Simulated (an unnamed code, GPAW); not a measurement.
## Work function of a 4-layer slab of Na(110) at several levels

Wanted: work functions and dipole of a 4-layer slab of Na(110), with the cost of each level.

Main program and level: GPAW 26.7.0 and the unnamed code; GPAW, PAW setups; slab in vacuum, in the first sound run; inputs show where later runs differ.

### Step 1. The structure

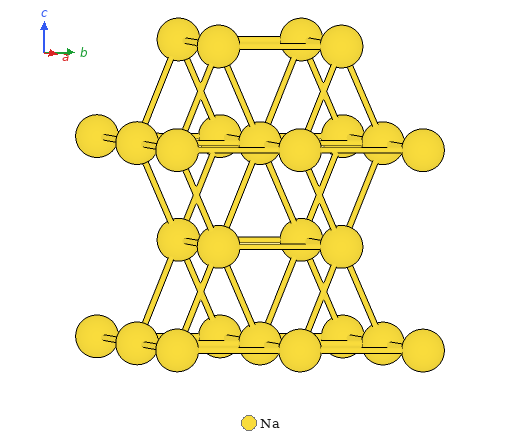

The cell as given, from the side, with the c axis up (sodium yellow). 2×2×1 cells are drawn. Some periodic images of atoms are drawn too.

The cell holds 4 atoms: 4 Na. Cell: a = 3.663 Å, b = 3.663 Å, c = 26.973 Å, α = 90.0°, β = 90.0°, γ = 70.5°. Vacuum lies along c.

### Step 2. Relaxation

The atoms are relaxed first, since the surface dipole, and with it the work function, follows the positions of the outer layers. The lowest 2 atoms are held at bulk positions and keep their forces.

run.py reads:

```python
import json
import numpy as np
from ase import Atoms
from ase.constraints import FixAtoms
from ase.optimize import BFGS
from gpaw import GPAW, PW

slab = Atoms(
    ['Na', 'Na', 'Na', 'Na'],
    positions=[
        [0.00000, 0.00000, 9.00000],
        [2.99106, 0.00000, 11.99106],
        [0.00000, 0.00000, 14.98212],
        [2.99106, 0.00000, 17.97319]],
    cell=[[2.99106, -2.115, 0.0], [2.99106, 2.115, 0.0], [0.0, 0.0, 26.97319]],
    pbc=[True, True, False])

slab.calc = GPAW(mode=PW(400), xc='PBE', kpts={'size': (9, 9, 1), 'gamma': True},
                 occupations={'name': 'fermi-dirac', 'width': 0.1}, nbands='140%',
                 convergence={'density': 0.0001}, maxiter=200,
                 poissonsolver={'dipolelayer': 'xy'},
                 symmetry={'tolerance': 1e-3, 'extra_ids': [1, 1, 0, 0]}, txt='slab.txt')
result = {}
slab.set_constraint(FixAtoms([0, 1]))
path = []
opt = BFGS(slab, maxstep=0.2)
opt.attach(lambda: path.append((slab.get_potential_energy(), slab.positions.tolist(), slab.get_forces().tolist())))
result['relaxed'] = bool(opt.run(fmax=0.05, steps=30))
result['path'] = path
energy = slab.get_potential_energy()
fermi = slab.calc.get_fermi_level()
v = slab.calc.get_electrostatic_potential().mean((0, 1)) - fermi
n = slab.calc.get_pseudo_density().mean((0, 1))
L = slab.cell[2, 2]
z = np.arange(len(v)) * L / len(v)
low, high = slab.positions[:, 2].min(), slab.positions[:, 2].max()
below, above = np.interp([low - 6.8, high + 6.8], z, v)
slopes = [np.interp(x, z, np.gradient(v, z)) for x in (low - 6.8, high + 6.8)]
eps = np.array([[slab.calc.get_eigenvalues(k, s) for k in range(len(slab.calc.get_ibz_k_points()))]
                for s in range(slab.calc.get_number_of_spins())]) - fermi
top, bottom = eps[eps < 0].max(), eps[eps > 0].min()
dipole = slab.get_dipole_moment()[2]
print(f'energy {energy:.4f} eV, Fermi level {fermi:.4f} eV, dipole {dipole:.5f} e A')
print(f'potential 6.8 A off the faces, from the Fermi level: lower {below:.4f} eV, upper {above:.4f} eV')
print(f'slope of the potential there: lower {slopes[0]:.5f}, upper {slopes[1]:.5f} eV/A')
print(f'nearest levels on the mesh: {top:.4f} and {bottom:.4f} eV')
print('magnetic moment', round(slab.get_magnetic_moment(), 3))
result.update(energy=energy, fermi=fermi, dipole=dipole, below=below, above=above, slopes=slopes, edges=[top, bottom],
              z=z.tolist(), v=v.tolist(), n=n.tolist(), positions=slab.positions.tolist(),
              forces=slab.get_forces(apply_constraint=False).tolist(), moments=slab.get_magnetic_moments().tolist())
json.dump(result, open('result.json', 'w'))
```

Command:

```
> OMP_NUM_THREADS=1 OPENBLAS_NUM_THREADS=1 python run.py
```

The log of the run:

```text
Step          Energy          fmax
BFGS:    0       -4.993212        0.026815
energy -4.9595 eV, Fermi level -1.4451 eV, dipole -0.00006 e A
potential 6.8 A off the faces, from the Fermi level: lower 2.8847 eV, upper 2.8840 eV
slope of the potential there: lower -0.00010, upper 0.00010 eV/A
nearest levels on the mesh: -0.0135 and 0.0147 eV
magnetic moment 0.0
```

Run time: 42 s. Hardware: 1 thread of Intel Xeon Platinum 8488C (Sapphire Rapids), shared host; peak memory 0.27 GiB.

Numbers from this step:

- dipole along the normal: -5.70e-5 e·Å
- levels nearest the Fermi level on the mesh: -0.01353, 0.01469 eV from the Fermi level
- upper work function: 2.884 eV
- lower work function: 2.885 eV

The electrostatic potential energy of an electron (without an applied field's), less the Fermi level, planar mean oscillates, so the rows of the table below give means over windows of 2.5 Å about each position, cut where the curve ends. Its maxima inside the range that stand out by 2 % of the span (Å: eV): 10.5: 1.88, 13.5: 1.88, 16.5: 1.88. Its minima: 9.0: -3.46, 12.0: -3.39, 15.0: -3.39, 18.0: -3.46.

Electrostatic potential energy of an electron (without an applied field's), less the Fermi level, planar mean against z; means over each step:

```
z (Å)  electrostatic potential energy of an electron (without an applied field's), less the Fermi level, planar mean (eV)
  0.0                                                                                                                2.88
  2.5                                                                                                                2.88
  5.0                                                                                                                2.86
  7.5                                                                                                                1.31
 10.0                                                                                                             -0.0429
 12.5                                                                                                              -0.469
 15.0                                                                                                              -0.617
 17.5                                                                                                              -0.546
 20.0                                                                                                                2.17
 22.5                                                                                                                2.87
 25.0                                                                                                                2.88
```

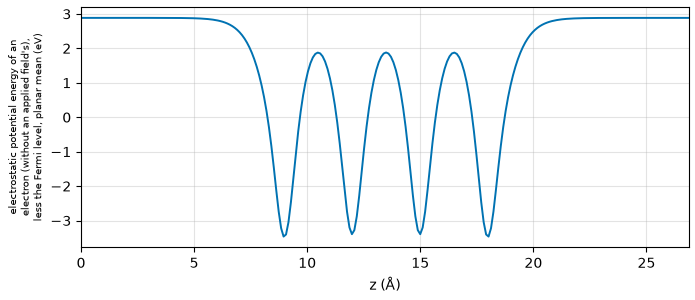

Electrostatic potential energy of an electron (without an applied field's), less the Fermi level, planar mean against z.

The pseudo valence density, planar mean oscillates, so the rows of the table below give means over windows of 3.02 Å about each position, cut where the curve ends. Its maxima inside the range that stand out by 2 % of the span (Å: e/Å³): 9.1: 0.670, 12.1: 0.649, 14.9: 0.649, 17.9: 0.670. Its minima: 10.6: 0.0295, 13.4: 0.0299, 16.4: 0.0295.

Pseudo valence density, planar mean against z; means over each step:

```
z (Å)  pseudo valence density, planar mean (e/Å³)
 1.51                                      9.0e-7
 4.53                                      2.5e-4
 7.55                                       0.104
10.57                                       0.190
13.59                                       0.189
16.61                                       0.189
19.63                                      0.0605
22.65                                      1.8e-4
25.67                                      7.0e-7
```

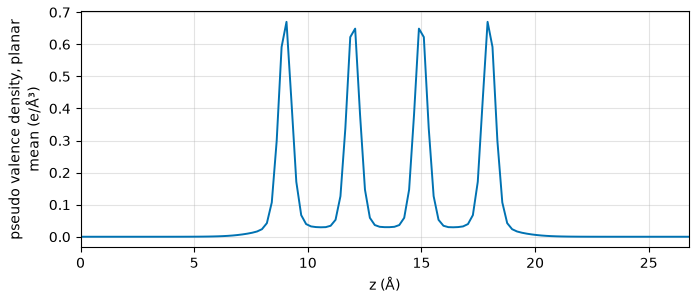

Pseudo valence density, planar mean against z.

The starting forces already met the threshold, so no step was taken. The largest force left on a free atom is 0.027 eV/Å.

### Step 3. The slab's potential

The work function is the vacuum plateau of the electrostatic potential less the Fermi level; a dipole layer lets the two faces have plateaus of their own.

run.py, as its differences from that of step 2:

```diff
@@ -3,4 +3,2 @@
 from ase import Atoms
-from ase.constraints import FixAtoms
-from ase.optimize import BFGS
 from gpaw import GPAW, PW
@@ -11,5 +9,5 @@
         [0.00000, 0.00000, 9.00000],
-        [2.99106, 0.00000, 11.99106],
+        [2.99106, -0.00000, 11.99106],
         [0.00000, 0.00000, 14.98212],
-        [2.99106, 0.00000, 17.97319]],
+        [2.99106, -0.00000, 17.97319]],
     cell=[[2.99106, -2.115, 0.0], [2.99106, 2.115, 0.0], [0.0, 0.0, 26.97319]],
@@ -19,12 +17,6 @@
                  occupations={'name': 'fermi-dirac', 'width': 0.1}, nbands='140%',
-                 convergence={'density': 0.0001}, maxiter=200,
+                 convergence={'density': 1e-05}, maxiter=200,
                  poissonsolver={'dipolelayer': 'xy'},
-                 symmetry={'tolerance': 1e-3, 'extra_ids': [1, 1, 0, 0]}, txt='slab.txt')
+                 symmetry={'tolerance': 1e-3}, txt='slab.txt')
 result = {}
-slab.set_constraint(FixAtoms([0, 1]))
-path = []
-opt = BFGS(slab, maxstep=0.2)
-opt.attach(lambda: path.append((slab.get_potential_energy(), slab.positions.tolist(), slab.get_forces().tolist())))
-result['relaxed'] = bool(opt.run(fmax=0.05, steps=30))
-result['path'] = path
 energy = slab.get_potential_energy()
```

The log of the run:

```text
energy -4.9595 eV, Fermi level -1.4451 eV, dipole -0.00011 e A
potential 6.8 A off the faces, from the Fermi level: lower 2.8844 eV, upper 2.8844 eV
slope of the potential there: lower -0.00010, upper 0.00010 eV/A
nearest levels on the mesh: -0.0135 and 0.0147 eV
magnetic moment 0.0
```

It took 46 s on 1 thread; peak memory 0.26 GiB.

Numbers from this step:

```
dipole along the normal : -1.07e-4 e·Å
lower work function     : 2.884 eV
```

The electrostatic potential energy of an electron (without an applied field's), less the Fermi level, planar mean oscillates, so the rows of the table below give means over windows of 2 Å about each position, cut where the curve ends. Its maxima inside the range that stand out by 2 % of the span (Å: eV): 10.5: 1.88, 13.5: 1.88, 16.5: 1.88. Its minima: 9.0: -3.46, 12.0: -3.39, 15.0: -3.39, 18.0: -3.46.

The electrostatic potential energy of an electron (without an applied field's), less the Fermi level, planar mean by z; means over each step:

```
z (Å)  electrostatic potential energy of an electron (without an applied field's), less the Fermi level, planar mean (eV)
    0                                                                                                                2.88
    2                                                                                                                2.88
    4                                                                                                                2.88
    6                                                                                                                2.77
    8                                                                                                               0.241
   10                                                                                                               0.262
   12                                                                                                               -1.14
   14                                                                                                               0.218
   16                                                                                                               0.284
   18                                                                                                               -1.25
   20                                                                                                                2.30
   22                                                                                                                2.87
   24                                                                                                                2.88
   26                                                                                                                2.88
```

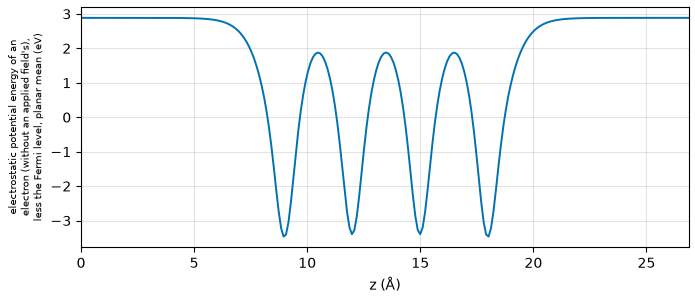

Electrostatic potential energy of an electron (without an applied field's), less the Fermi level, planar mean against z.

The pseudo valence density, planar mean oscillates, so the rows of the table below give means over windows of 3.02 Å about each position, cut where the curve ends. Its maxima inside the range that stand out by 2 % of the span (Å: e/Å³): 9.1: 0.670, 12.1: 0.649, 14.9: 0.649, 17.9: 0.670. Its minima: 10.6: 0.0295, 13.4: 0.0299, 16.4: 0.0295.

Table of pseudo valence density, planar mean by z; means over each step:

(Unchanged from step 2.)

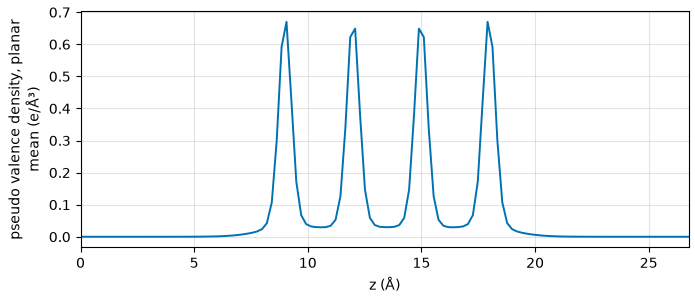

Pseudo valence density, planar mean, plotted against z.

The potential is flat to 9.7e-5 eV/Å where it is read, so the vacuum is wide enough.

### Step 4. Self-consistent run: xc = "vdW-DF2"

The same geometry under vdW-DF2, to see how far the functional moves the levels against the vacuum (the van der Waals functionals take revPBE setups).

run.py, as its differences from that of step 3:

```diff
@@ -15,3 +15,3 @@
 
-slab.calc = GPAW(mode=PW(400), xc='PBE', kpts={'size': (9, 9, 1), 'gamma': True},
+slab.calc = GPAW(mode=PW(400), xc='vdW-DF2', kpts={'size': (9, 9, 1), 'gamma': True},
                  occupations={'name': 'fermi-dirac', 'width': 0.1}, nbands='140%',
```

The log of the run:

```text
energy -78.0940 eV, Fermi level -1.6066 eV, dipole -0.00011 e A
potential 6.8 A off the faces, from the Fermi level: lower 3.0984 eV, upper 3.0984 eV
slope of the potential there: lower -0.00019, upper 0.00019 eV/A
nearest levels on the mesh: -0.0028 and 0.0124 eV
magnetic moment 0.0
```

Run time: 59 s. Hardware: 1 thread; peak memory 0.47 GiB.

This step gave:

```
levels nearest the Fermi level on the mesh : -0.002844, 0.01239 eV from the Fermi level
upper work function                        : 3.098 eV
lower work function                        : 3.098 eV
```

The electrostatic potential energy of an electron (without an applied field's), less the Fermi level, planar mean oscillates, so the rows of the table below give means over windows of 2.5 Å about each position, cut where the curve ends. Its maxima inside the range that stand out by 2 % of the span (Å: eV): 10.5: 1.91, 13.5: 1.95, 16.5: 1.91. Its minima: 9.0: -3.29, 12.0: -3.28, 15.0: -3.28, 18.0: -3.29.

The electrostatic potential energy of an electron (without an applied field's), less the Fermi level, planar mean by z; means over each step:

```
z (Å)  electrostatic potential energy of an electron (without an applied field's), less the Fermi level, planar mean (eV)
  0.0                                                                                                                3.10
  2.5                                                                                                                3.10
  5.0                                                                                                                3.07
  7.5                                                                                                                1.48
 10.0                                                                                                              0.0461
 12.5                                                                                                              -0.378
 15.0                                                                                                              -0.530
 17.5                                                                                                              -0.429
 20.0                                                                                                                2.35
 22.5                                                                                                                3.09
 25.0                                                                                                                3.10
```

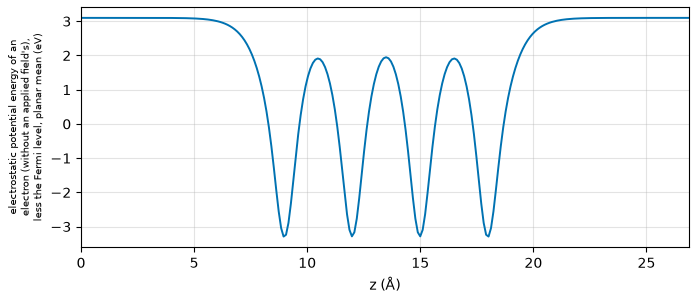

Electrostatic potential energy of an electron (without an applied field's), less the Fermi level, planar mean against z.

The pseudo valence density, planar mean oscillates, so the rows of the table below give means over windows of 3.02 Å about each position, cut where the curve ends. Its maxima inside the range that stand out by 2 % of the span (Å: e/Å³): 9.1: 0.671, 12.1: 0.650, 14.9: 0.650, 17.9: 0.671. Its minima: 10.6: 0.0284, 13.4: 0.0292, 16.4: 0.0284.

The pseudo valence density, planar mean by z; means over each step:

```
z (Å)  pseudo valence density, planar mean (e/Å³)
 1.51                                      1.5e-6
 4.53                                      3.0e-4
 7.55                                       0.104
10.57                                       0.190
13.59                                       0.189
16.61                                       0.189
19.63                                      0.0606
22.65                                      2.2e-4
25.67                                      1.2e-6
```

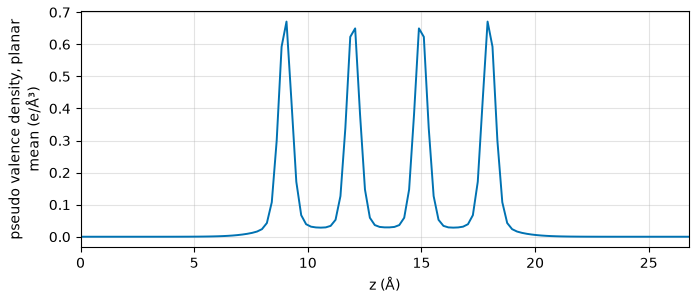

Pseudo valence density, planar mean against z.

The upper face's work function is 3.098 eV, against 2.884 eV in the first plane-wave PBE run at this geometry.

### Step 5. Self-consistent run: xc = "RPBE"

The same geometry under RPBE, to see how far the functional moves the levels against the vacuum.

run.py, as its differences from that of step 4:

```diff
@@ -15,3 +15,3 @@
 
-slab.calc = GPAW(mode=PW(400), xc='vdW-DF2', kpts={'size': (9, 9, 1), 'gamma': True},
+slab.calc = GPAW(mode=PW(400), xc='RPBE', kpts={'size': (9, 9, 1), 'gamma': True},
                  occupations={'name': 'fermi-dirac', 'width': 0.1}, nbands='140%',
```

The log of the run:

```text
energy -4.5348 eV, Fermi level -1.3571 eV, dipole -0.00011 e A
potential 6.8 A off the faces, from the Fermi level: lower 2.8143 eV, upper 2.8143 eV
slope of the potential there: lower -0.00012, upper 0.00012 eV/A
nearest levels on the mesh: -0.0142 and 0.0147 eV
magnetic moment 0.0
```

Elapsed: 43 s, on 1 thread; peak memory 0.26 GiB.

Numbers from this step:

| Item | Value |
| --- | --- |
| dipole along the normal | -1.05e-4 e·Å |
| levels nearest the Fermi level on the mesh | -0.01425, 0.01475 eV from the Fermi level |
| upper work function | 2.814 eV |
| lower work function | 2.814 eV |

The electrostatic potential energy of an electron (without an applied field's), less the Fermi level, planar mean oscillates, so the rows of the table below give means over windows of 2.5 Å about each position, cut where the curve ends. Its maxima inside the range that stand out by 2 % of the span (Å: eV): 10.5: 1.77, 13.5: 1.77, 16.5: 1.77. Its minima: 9.0: -3.57, 12.0: -3.50, 15.0: -3.50, 18.0: -3.57.

The electrostatic potential energy of an electron (without an applied field's), less the Fermi level, planar mean by z; means over each step:

```
z (Å)  electrostatic potential energy of an electron (without an applied field's), less the Fermi level, planar mean (eV)
  0.0                                                                                                                2.81
  2.5                                                                                                                2.81
  5.0                                                                                                                2.79
  7.5                                                                                                                1.22
 10.0                                                                                                              -0.152
 12.5                                                                                                              -0.580
 15.0                                                                                                              -0.730
 17.5                                                                                                              -0.653
 20.0                                                                                                                2.09
 22.5                                                                                                                2.80
 25.0                                                                                                                2.81
```

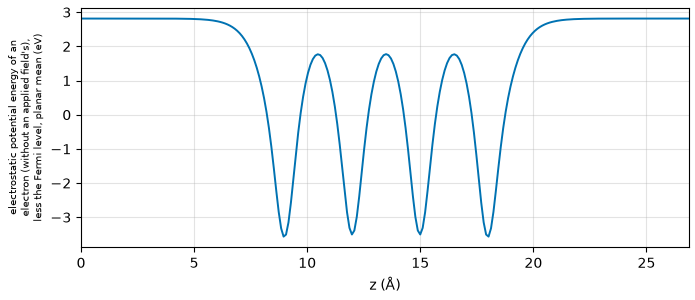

Electrostatic potential energy of an electron (without an applied field's), less the Fermi level, planar mean, plotted against z.

The upper face's work function is 2.814 eV, against 2.884 eV in the first plane-wave PBE run at this geometry.

(Part 1 of 3 ends here.)

[Logs are printed without paths, hosts, clocks, repeated set-up lines and the standing remarks that a program may print on its own settings, such as how far it seeks lower states.]

[Hosts, paths, dates, database ids (printed as entryN), source tags and the programs' standing remarks are cut or masked in the printed files.]
